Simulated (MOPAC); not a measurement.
# Run report: InNH3O, frequency calculation

System: InNH3O, multiplicity 2, SMILES [NH2][In][OH].
Method: AM1, unrestricted (MOPAC 23.2.5).

The geometry was optimised with AM1.

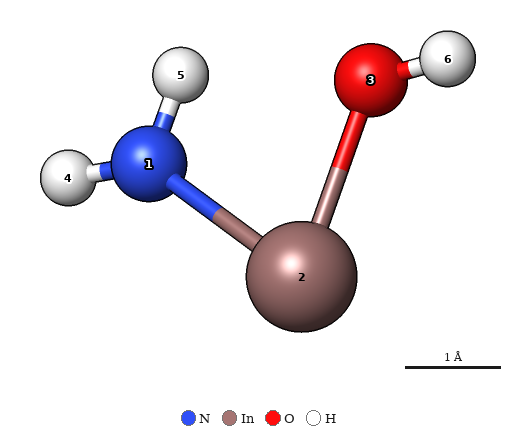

*The input geometry (ball-and-stick view, seen at an oblique angle; atoms are numbered from 1 in the order of the input). Sticks mark near contacts.*

**The input (calc.mop)**
```
AM1 FORCE DOUBLET THERMO(200,600,200) UHF AUX(PRECISION=6) THREADS=1
H3InNO charge 0

N     -1.108705 1    -0.107174 1    -0.771994 1
In     1.336325 1    -0.090600 1    -0.444078 1
O      0.379835 1    -0.082767 1     1.550076 1
H     -1.787872 1    -0.111423 1    -1.493509 1
H     -1.534051 1    -0.106977 1     0.131548 1
H      0.954544 1    -0.073279 1     2.294755 1
```

Launch command:
```bash
mopac calc.mop
```

**The program's output**
```
MOPAC v23.2.5
AM1 CALCULATION RESULTS

 *  AM1        - The AM1 Hamiltonian to be used
 *  DOUBLET    - SPIN STATE DEFINED AS A DOUBLET
 *  UHF        - UNRESTRICTED HARTREE-FOCK CALCULATION
 *  FORCE      - FORCE CALCULATION SPECIFIED
 *  THREADS=1  - MULTI-THREADING NOT USED
 *  AUX        - OUTPUT AUXILIARY INFORMATION
 *  THERMO     - THERMODYNAMIC QUANTITIES TO BE CALCULATED
AM1 FORCE DOUBLET THERMO(200,600,200) UHF AUX(PRECISION=6) THREADS=1
 H3InNO charge 0

   ATOM   CHEMICAL          X               Y               Z
  NUMBER   SYMBOL      (ANGSTROMS)     (ANGSTROMS)     (ANGSTROMS)

     1       N         -1.10870500  *  -0.10717400  *  -0.77199400  *
     2      In          1.33632500  *  -0.09060000  *  -0.44407800  *
     3       O          0.37983500  *  -0.08276700  *   1.55007600  *
     4       H         -1.78787200  *  -0.11142300  *  -1.49350900  *
     5       H         -1.53405100  *  -0.10697700  *   0.13154800  *
     6       H          0.95454400  *  -0.07327900  *   2.29475500  *

          CARTESIAN COORDINATES

    NO.       ATOM           X           Y           Z

     1         N         -1.1087     -0.1072     -0.7720
     2        In          1.3363     -0.0906     -0.4441
     3         O          0.3798     -0.0828      1.5501
     4         H         -1.7879     -0.1114     -1.4935
     5         H         -1.5341     -0.1070      0.1315
     6         H          0.9545     -0.0733      2.2948

           Empirical Formula: H3 N O In  =     6 atoms

      MOLECULAR POINT GROUP   :   Cs

 DOUBLET STATE CALCULATION

          UHF CALCULATION, NO. OF ALPHA ELECTRONS =    9
                           NO. OF BETA  ELECTRONS =    8

          HEAT OF FORMATION =      -2.676808 KCALS/MOLE

          CARTESIAN COORDINATE DERIVATIVES

   NUMBER  ATOM         X            Y            Z

     1       N     -0.001003     0.002672     0.004650
     2      In      0.003466    -0.000311     0.001760
     3       O      0.001596     0.003258    -0.002701
     4       H     -0.002717    -0.005049    -0.008553
     5       H      0.000889     0.002650     0.007003
     6       H     -0.002231    -0.003219    -0.002159

 DIPOLE           X         Y         Z       TOTAL
 POINT-CHG.    -0.785    -4.213    -0.001     4.285
 HYBRID        -2.326     3.193    -0.001     3.951
 SUM           -3.111    -1.020    -0.003     3.274

          GRADIENT NORM =   0.01576

          MOLECULAR WEIGHT =  147.85

          ROTATIONAL CONSTANTS IN CM(-1)

          A =    0.25430569   B =    0.17308529   C =    0.10298905

           PRINCIPAL MOMENTS OF INERTIA IN UNITS OF 10**(-40)*GRAM-CM**2

          A =      110.0752   B =      161.7281   C =      271.8032

          ORIENTATION OF MOLECULE IN FORCE CALCULATION

    NO.       ATOM         X         Y         Z

     1          N      -2.1183   -0.2487    0.0000
     2         In       0.3486   -0.2487    0.0000
     3          O      -0.3342    1.8549    0.0000
     4          H      -2.8874   -0.8735   -0.0046
     5          H      -2.4198    0.7033    0.0034
     6          H       0.3344    2.5166   -0.0011

    FIRST DERIVATIVES WILL BE USED IN THE CALCULATION OF SECOND DERIVATIVES

          ESTIMATED TIME TO COMPLETE CALCULATION =        0.14 SECONDS

    FOR POINT-GROUP Cs   THERE ARE   2 UNIQUE SYMMETRY FUNCTIONS.

 STEP:   1 TIME =     0.00 SECS, INTEGRAL =      0.00 TIME LEFT: 172799.99
 STEP:   2 TIME =     0.00 SECS, INTEGRAL =      0.01 TIME LEFT: 172799.99
 STEP:   3 TIME =     0.01 SECS, INTEGRAL =      0.02 TIME LEFT: 172799.98
 STEP:   4 TIME =     0.01 SECS, INTEGRAL =      0.02 TIME LEFT: 172799.97
 STEP:   5 TIME =     0.00 SECS, INTEGRAL =      0.02 TIME LEFT: 172799.97
 STEP:   6 TIME =     0.00 SECS, INTEGRAL =      0.03 TIME LEFT: 172799.97
 STEP:   7 TIME =     0.00 SECS, INTEGRAL =      0.03 TIME LEFT: 172799.96
 STEP:   8 TIME =     0.00 SECS, INTEGRAL =      0.04 TIME LEFT: 172799.96
 STEP:   9 TIME =     0.00 SECS, INTEGRAL =      0.04 TIME LEFT: 172799.96
 STEP:  10 TIME =     0.00 SECS, INTEGRAL =      0.04 TIME LEFT: 172799.96
 STEP:  11 TIME =     0.00 SECS, INTEGRAL =      0.04 TIME LEFT: 172799.95
 STEP:  12 TIME =     0.00 SECS, INTEGRAL =      0.05 TIME LEFT: 172799.95
 STEP:  13 TIME =     0.00 SECS, INTEGRAL =      0.05 TIME LEFT: 172799.95
 STEP:  14 TIME =     0.00 SECS, INTEGRAL =      0.05 TIME LEFT: 172799.95
 STEP:  15 TIME =     0.00 SECS, INTEGRAL =      0.05 TIME LEFT: 172799.94
 STEP:  16 TIME =     0.00 SECS, INTEGRAL =      0.06 TIME LEFT: 172799.94
 STEP:  17 TIME =     0.00 SECS, INTEGRAL =      0.06 TIME LEFT: 172799.93
 STEP:  18 TIME =     0.00 SECS, INTEGRAL =      0.07 TIME LEFT: 172799.93

(To convert to Hartree/Bohr^2, multiply by (10^(-21) x N x a0^2)/(4.184 x 627.51) =  0.0642)

           FORCE MATRIX IN MILLIDYNES/ANGSTROM

                  N  1      In  2       O  3       H  4       H  5       H  6
 ------------------------------------------------------------------------------
     N    1  10.982462
    In    2   0.733726   2.161633
     O    3   0.349571   1.574260   8.345972
     H    4   6.479011   0.055785   0.011617   6.822960
     H    5   6.208816   0.149176   0.036533   0.782771   6.566049
     H    6   0.025550   0.268257   7.446268   0.005487   0.018113   7.544455

          HEAT OF FORMATION =      -2.676808 KCALS/MOLE

          ZERO POINT ENERGY      21.754 KCAL/MOL

           NORMAL COORDINATE ANALYSIS (Total motion = 1 Angstrom)

   Root No.       1         2         3         4         5         6         7         8

                 1 A"      1 A'      2 A"      2 A'      3 A'      4 A'      3 A"      5 A'

                 136.5     193.6     279.8     318.5     440.7     466.3     543.4     652.6

           1    0.0000    0.0212   -0.0000    0.2755   -0.0634   -0.0116    0.0000   -0.0072
           2    0.0000   -0.1194   -0.0000    0.0257   -0.0060   -0.0750    0.0000   -0.0085
           3   -0.0155    0.0000    0.0171    0.0000    0.0000   -0.0001   -0.0760   -0.0000
           4    0.0000   -0.0230    0.0000   -0.0314    0.0225   -0.0018   -0.0000   -0.0007
           5    0.0000    0.0119   -0.0000   -0.0104   -0.0461    0.0028   -0.0000   -0.0095
           6   -0.0012   -0.0000    0.0001   -0.0000   -0.0000    0.0000    0.0023    0.0000
           7   -0.0000    0.1337    0.0000   -0.0500   -0.1130    0.0146    0.0000    0.0485
           8   -0.0000    0.0477    0.0000    0.0448    0.3455    0.0212    0.0000    0.0374
           9    0.0114    0.0000   -0.0670   -0.0000    0.0000   -0.0000   -0.0046   -0.0000
          10   -0.0000    0.1234    0.0000    0.2640   -0.0023   -0.3146   -0.0000    0.0067
          11   -0.0000   -0.2469    0.0000    0.0429   -0.0830    0.3005   -0.0000   -0.0260
          12    0.4669    0.0000   -0.0495   -0.0000    0.0000   -0.0001    0.3968   -0.0000
          13    0.0000   -0.1337   -0.0000    0.3114   -0.1573    0.4246   -0.0000   -0.0212
          14    0.0000   -0.1722   -0.0000    0.0429   -0.0397    0.0741   -0.0000   -0.0126
          15   -0.3993    0.0000    0.1045    0.0000    0.0000   -0.0000    0.4953   -0.0000
          16   -0.0000    0.2145   -0.0001   -0.0319    0.2745    0.0278    0.0000   -0.5779
          17   -0.0000   -0.0319   -0.0001    0.0262   -0.0316    0.0077    0.0000    0.6457
          18    0.1058    0.0000    0.7618    0.0000   -0.0000   -0.0000   -0.0250   -0.0000

   Root No.       9        10        11        12

                 6 A'      7 A'      8 A'      9 A'

                1601.4    3416.4    3496.2    3671.9

           1   -0.0556    0.0044   -0.0427    0.0001
           2    0.0136   -0.0589   -0.0216    0.0002
           3   -0.0000    0.0000    0.0001    0.0000
           4    0.0002    0.0001   -0.0000   -0.0001
           5    0.0002   -0.0000   -0.0000   -0.0000
           6   -0.0000   -0.0000    0.0000   -0.0000
           7    0.0004    0.0002    0.0000   -0.0409
           8    0.0001   -0.0000    0.0000   -0.0422
           9    0.0001    0.0001   -0.0001   -0.0000
          10    0.2914    0.1518    0.5633   -0.0006
          11   -0.3561    0.0982    0.4978   -0.0004
          12   -0.0001    0.0000    0.0002    0.0000
          13    0.4536   -0.2264    0.0302    0.0014
          14    0.1493    0.7229   -0.1974   -0.0016
          15    0.0001    0.0001    0.0000    0.0000
          16    0.0031    0.0022   -0.0001    0.6538
          17   -0.0031    0.0006    0.0006    0.6727
          18    0.0001    0.0001   -0.0001    0.0001

           MASS-WEIGHTED COORDINATE ANALYSIS (NORMAL COORDINATES)

   Root No.       1         2         3         4         5         6         7         8

                 1 A"      1 A'      2 A"      2 A'      3 A'      4 A'      3 A"      5 A'

                 136.5     193.6     279.8     318.5     440.7     466.3     543.4     652.6

           1    0.0000    0.0901   -0.0000    0.8582   -0.1476   -0.0631    0.0000   -0.0295
           2    0.0000   -0.5069   -0.0000    0.0802   -0.0139   -0.4090    0.0000   -0.0351
           3   -0.0918    0.0001    0.0779    0.0000    0.0000   -0.0004   -0.4069   -0.0000
           4    0.0000   -0.2796    0.0000   -0.2802    0.1498   -0.0286   -0.0000   -0.0080
           5    0.0000    0.1443   -0.0000   -0.0924   -0.3071    0.0445   -0.0000   -0.1116
           6   -0.0207   -0.0001    0.0010   -0.0000   -0.0000    0.0002    0.0353    0.0000
           7   -0.0000    0.6064    0.0000   -0.1664   -0.2812    0.0851    0.0000    0.2130
           8   -0.0000    0.2165    0.0000    0.1491    0.8599    0.1232    0.0000    0.1641
           9    0.0721    0.0001   -0.3263   -0.0000    0.0000   -0.0002   -0.0265   -0.0001
          10   -0.0001    0.1405    0.0000    0.2206   -0.0014   -0.4600   -0.0000    0.0074
          11   -0.0001   -0.2811    0.0000    0.0358   -0.0519    0.4393   -0.0001   -0.0286
          12    0.7436    0.0000   -0.0605   -0.0000    0.0000   -0.0001    0.5700   -0.0000
          13    0.0000   -0.1522   -0.0000    0.2602   -0.0983    0.6208   -0.0001   -0.0234
          14    0.0000   -0.1961   -0.0000    0.0358   -0.0248    0.1083   -0.0001   -0.0139
          15   -0.6360    0.0000    0.1278    0.0000    0.0000   -0.0000    0.7115   -0.0000
          16   -0.0000    0.2443   -0.0001   -0.0267    0.1715    0.0406    0.0000   -0.6367
          17   -0.0000   -0.0363   -0.0001    0.0219   -0.0197    0.0113    0.0000    0.7114
          18    0.1685    0.0000    0.9314    0.0000   -0.0000   -0.0000   -0.0359   -0.0000

   Root No.       9        10        11        12

                 6 A'      7 A'      8 A'      9 A'

                1601.4    3416.4    3496.2    3671.9

           1   -0.2976    0.0201   -0.1993    0.0003
           2    0.0728   -0.2715   -0.1011    0.0009
           3   -0.0001    0.0001    0.0003    0.0001
           4    0.0025    0.0010   -0.0001   -0.0007
           5    0.0025   -0.0003   -0.0001   -0.0004
           6   -0.0001   -0.0001    0.0000   -0.0000
           7    0.0022    0.0009    0.0001   -0.1684
           8    0.0008   -0.0001    0.0002   -0.1738
           9    0.0003    0.0003   -0.0004   -0.0001
          10    0.4182    0.1876    0.7059   -0.0006
          11   -0.5111    0.1213    0.6238   -0.0004
          12   -0.0001    0.0000    0.0003    0.0000
          13    0.6511   -0.2797    0.0378    0.0015
          14    0.2143    0.8932   -0.2474   -0.0016
          15    0.0001    0.0001    0.0000    0.0000
          16    0.0045    0.0028   -0.0001    0.6762
          17   -0.0045    0.0008    0.0007    0.6958
          18    0.0001    0.0001   -0.0002    0.0001

          DESCRIPTION OF VIBRATIONS

 VIBRATION          1    1A"         ATOM PAIR     ENERGY CONTRIBUTION    RADIAL
 FREQUENCY           136.53         N 1 -- H 4         +54.8% (192.7%)      0.0%
 TRANSITION DIPOLE   0.1359         N 1 -- H 5         +43.7% (172.2%)      0.0%
 TRAVEL (Ang.)       0.0000         O 3 -- H 6          +1.1% ( 27.9%)      0.0%
 REDUCED MASS        0.4754         N 1 -- In2          +0.3% ( 14.4%)      0.0%
 EFFECTIVE MASS      1.2851
 FORCE CONSTANT      0.0052

 VIBRATION          2    1A'         ATOM PAIR     ENERGY CONTRIBUTION    RADIAL
 FREQUENCY           193.59         In2 -- O 3         +27.7% (275.9%)      5.3%
 TRANSITION DIPOLE   0.6750         N 1 -- H 4         +27.2% (273.2%)     61.5%
 TRAVEL (Ang.)       0.2672         N 1 -- In2         +26.0% (267.3%)     24.4%
 REDUCED MASS        4.8776         N 1 -- H 5         +18.0% (222.0%)     87.9%
 EFFECTIVE MASS    139.2658
 FORCE CONSTANT      0.1077

 VIBRATION          3    2A"         ATOM PAIR     ENERGY CONTRIBUTION    RADIAL
 FREQUENCY           279.81         O 3 -- H 6         +95.1% ( 97.8%)      0.0%
 TRANSITION DIPOLE   0.8484         N 1 -- H 4          +1.7% ( 13.0%)      0.0%
 TRAVEL (Ang.)       0.5062         N 1 -- H 5          +1.6% ( 12.7%)      0.0%
 REDUCED MASS        0.9406         In2 -- O 3          +1.2% ( 11.0%)      0.0%
 EFFECTIVE MASS      1.8089
 FORCE CONSTANT      0.0434

 VIBRATION          4    2A'         ATOM PAIR     ENERGY CONTRIBUTION    RADIAL
 FREQUENCY           318.47         N 1 -- In2         +47.9% (249.0%)     97.8%
 TRANSITION DIPOLE   0.7438         N 1 -- H 5         +38.0% (221.7%)      5.3%
 TRAVEL (Ang.)       0.1565         N 1 -- H 4         +13.2% (130.6%)     66.9%
 REDUCED MASS        8.6479         In2 -- O 3          +0.5% ( 26.4%)     53.1%
 EFFECTIVE MASS     57.5953
 FORCE CONSTANT      0.5168

 VIBRATION          5    3A'         ATOM PAIR     ENERGY CONTRIBUTION    RADIAL
 FREQUENCY           440.70         In2 -- O 3         +61.3% (128.3%)     99.8%
 TRANSITION DIPOLE   2.5949         O 3 -- H 6         +27.9% ( 86.5%)      9.0%
 TRAVEL (Ang.)       0.1116         N 1 -- In2          +4.4% ( 34.4%)     50.7%
 REDUCED MASS       12.2911         N 1 -- H 5          +3.6% ( 31.2%)     25.0%
 EFFECTIVE MASS     29.6214
 FORCE CONSTANT      1.4065

 VIBRATION          6    4A'         ATOM PAIR     ENERGY CONTRIBUTION    RADIAL
 FREQUENCY           466.27         N 1 -- H 4         +44.4% (168.0%)      5.9%
 TRANSITION DIPOLE   0.4609         N 1 -- H 5         +40.6% (160.5%)     11.2%
 TRAVEL (Ang.)       0.4410         N 1 -- In2         +13.4% ( 92.4%)      0.6%
 REDUCED MASS        0.7437         In2 -- O 3          +1.4% ( 29.5%)      8.3%
 EFFECTIVE MASS      9.4625
 FORCE CONSTANT      0.0953

 VIBRATION          7    3A"         ATOM PAIR     ENERGY CONTRIBUTION    RADIAL
 FREQUENCY           543.36         N 1 -- H 5         +62.1% ( 67.9%)      0.0%
 TRANSITION DIPOLE   0.7913         N 1 -- H 4         +34.2% ( 50.4%)      0.0%
 TRAVEL (Ang.)       0.4071         N 1 -- In2          +3.7% ( 16.5%)      0.0%
 REDUCED MASS        0.7488
 EFFECTIVE MASS      2.1362
 FORCE CONSTANT      0.1303

 VIBRATION          8    5A'         ATOM PAIR     ENERGY CONTRIBUTION    RADIAL
 FREQUENCY           652.59         O 3 -- H 6         +85.6% ( 98.4%)      4.7%
 TRANSITION DIPOLE   0.2032         In2 -- O 3         +13.0% ( 38.3%)     30.1%
 TRAVEL (Ang.)       0.3317         N 1 -- In2          +0.5% (  7.7%)      7.3%
 REDUCED MASS        0.9390         N 1 -- H 5          +0.5% (  7.5%)     69.2%
 EFFECTIVE MASS      3.2025
 FORCE CONSTANT      0.2356

 VIBRATION          9    6A'         ATOM PAIR     ENERGY CONTRIBUTION    RADIAL
 FREQUENCY          1601.37         N 1 -- H 5         +50.5% ( 58.1%)      2.5%
 TRANSITION DIPOLE   0.1960         N 1 -- H 4         +45.3% ( 55.0%)      4.1%
 TRAVEL (Ang.)       0.2798         N 1 -- In2          +4.1% ( 16.6%)     94.8%
 REDUCED MASS        0.5378
 EFFECTIVE MASS      1.7303
 FORCE CONSTANT      0.8125

 VIBRATION         10    7A'         ATOM PAIR     ENERGY CONTRIBUTION    RADIAL
 FREQUENCY          3416.38         N 1 -- H 5         +92.4% ( 97.4%)     99.7%
 TRANSITION DIPOLE   0.4784         N 1 -- H 4          +7.0% ( 26.8%)     78.2%
 TRAVEL (Ang.)       0.1521         N 1 -- In2          +0.6% (  8.1%)      0.5%
 REDUCED MASS        0.8528
 EFFECTIVE MASS      1.4642
 FORCE CONSTANT      5.8645

 VIBRATION         11    8A'         ATOM PAIR     ENERGY CONTRIBUTION    RADIAL
 FREQUENCY          3496.24         N 1 -- H 4         +94.1% ( 96.4%)    100.0%
 TRANSITION DIPOLE   0.1548         N 1 -- H 5          +5.5% ( 23.3%)     57.4%
 TRAVEL (Ang.)       0.1522         N 1 -- In2          +0.4% (  6.3%)     79.5%
 REDUCED MASS        0.8326
 EFFECTIVE MASS      1.3119
 FORCE CONSTANT      5.9965

 VIBRATION         12    9A'         ATOM PAIR     ENERGY CONTRIBUTION    RADIAL
 FREQUENCY          3671.86         O 3 -- H 6         +99.6% (100.0%)    100.0%
 TRANSITION DIPOLE   0.3774         In2 -- O 3          +0.4% (  6.2%)     22.0%
 TRAVEL (Ang.)       0.1392
 REDUCED MASS        0.9482
 EFFECTIVE MASS      1.3943
 FORCE CONSTANT      7.5319

      SYMMETRY NUMBER FOR POINT-GROUP Cs  =  1

          SYSTEM IS A GROUND STATE

 H3InNO charge 0

          MOLECULE IS NOT LINEAR

          THERE ARE 12 GENUINE VIBRATIONS IN THIS SYSTEM
          THIS THERMODYNAMICS CALCULATION IS LIMITED TO
          MOLECULES WHICH HAVE NO INTERNAL ROTATIONS

                    CALCULATED THERMODYNAMIC PROPERTIES
                                          *
   TEMP. (K)   PARTITION FUNCTION   H.O.F.    ENTHALPY  HEAT CAPACITY ENTROPY
                                   KCAL/MOL   CAL/MOLE    CAL/K/MOL  CAL/K/MOL

 298.00  VIB.     0.8384D+01                  1839.3053    11.9472    10.3976
         ROT.     0.7847D+05                   888.2803     2.9808    25.3775
         INT.     0.6579D+06                  2727.5856    14.9280    35.7751
         TRA.     0.1738D+28                  1480.4672     4.9680    40.8814
         TOT.                       -2.677    4208.0528    19.8960    76.6565

 200.00  VIB.     0.3043D+01                   795.0413     9.0662     6.1864
         ROT.     0.4314D+05                   596.1613     2.9808    24.1889
         INT.     0.1313D+06                  1391.2026    12.0470    30.3753
         TRA.     0.9556D+27                   993.6021     4.9680    38.9002
         TOT.                       -4.500    2384.8047    17.0150    69.2755

 400.00  VIB.     0.2374D+02                  3150.5497    13.6181    14.1698
         ROT.     0.1220D+06                  1192.3226     2.9808    26.2550
         INT.     0.2896D+07                  4342.8723    16.5989    40.4248
         TRA.     0.2703D+28                  1987.2043     4.9680    42.3438
         TOT.                       -0.555    6330.0766    21.5669    82.7686

 600.00  VIB.     0.1494D+03                  6074.6511    15.4388    20.0732
         ROT.     0.2242D+06                  1788.4838     2.9808    27.4636
         INT.     0.3349D+08                  7863.1350    18.4196    47.5368
         TRA.     0.4965D+28                  2980.8064     4.9680    44.3582
         TOT.                        3.959   10843.9414    23.3876    91.8950

   *: NOTE: HEATS OF FORMATION ARE RELATIVE TO THE
            ELEMENTS IN THEIR STANDARD STATE AT 298K
              (=  Standard Enthalpy of Formation).

            Hvib:  Zero-point energy is not included.
                   frequencies of less than zero cm-1 are not included.
            Hrot = (3/2)RT
            Htra = (3/2)RT + pV = (5/2)RT

            Heat capacity is Cp, not Cv

           FORCE CONSTANT IN CARTESIAN COORDINATES (Millidynes/A)

    ATOM   CHEMICAL       X               Y               Z
   NUMBER   SYMBOL  FORCE CONSTANT  FORCE CONSTANT  FORCE CONSTANT

      1       N        6.584164        8.631000        0.393700
      2      In        1.047609        1.740809        0.027963
      3       O        4.102551        5.371727        0.083928
      4       H        4.158500        3.351418        0.063779
      5       H        1.253908        6.046015        0.094620
      6       H        3.768843        4.004278        0.041016

 *                    *
 * JOB ENDED NORMALLY *
 *                    *

 TOTAL JOB TIME:             0.10 SECONDS

 == MOPAC DONE ==
```

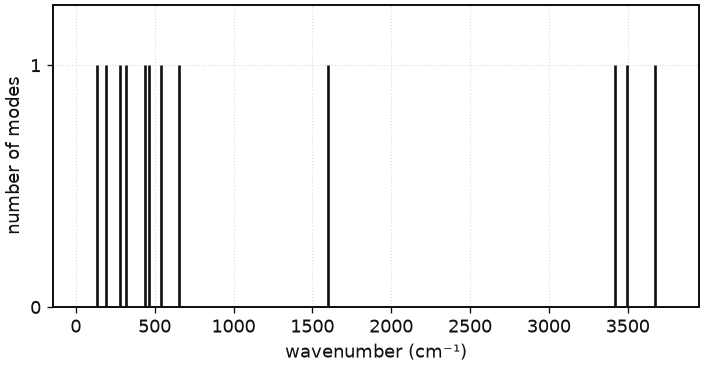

*Harmonic vibrational wavenumbers from the force constants; neighbouring modes closer than 16 cm⁻¹ are counted in one stick.*

12 modes from 137 to 3672 cm⁻¹, none imaginary.

**Results in brief**

| quantity | value |
| --- | --- |
| outcome | converged |
| heat of formation | −2.68 kcal/mol |
| basis functions | 15 |
| zero-point energy | 0.034667 hartree |
| wavenumbers, lowest and highest | 137 and 3672 cm⁻¹ |
| hardware | 1 thread of Intel Xeon (Granite Rapids), 64 GiB of memory available, shared host |
| peak memory | 0.083 GiB |

**Notes**

MOPAC's energies along a path are heats of formation.
